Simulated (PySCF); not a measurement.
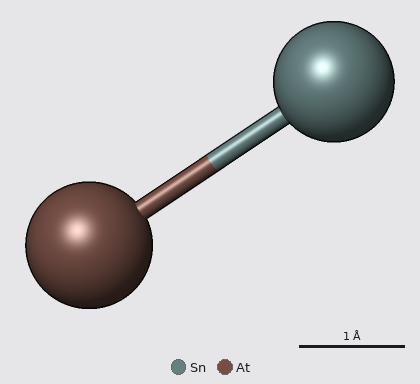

A diatomic species, drawn at its PBE/cc-pVDZ(-PP) (UKS) bond length. The species is neutral and a spin doublet. Singly occupied orbitals: π↑. Program: PySCF 2.14.0; Sn cc-pVDZ-PP with ECP28, At cc-pVDZ-PP with ECP60; scalar-relativistic core potentials.

Give the equilibrium distance, the harmonic wavenumber and the dissociation energy to ground-configuration atoms with CCSD(T)/cc-pVDZ(-PP) (UHF); CCSD/cc-pVDZ(-PP) (UHF); PBE/cc-pVDZ(-PP) (UKS).

The species is SnAt.

```tsv
level	r_e (Å)	ω_e (cm⁻¹)	D_e (eV)
CCSD(T)/cc-pVDZ(-PP) (UHF)	2.852	166	2.39
CCSD/cc-pVDZ(-PP) (UHF)	2.850	167	2.29
PBE/cc-pVDZ(-PP) (UKS)	2.845	164	2.99
```
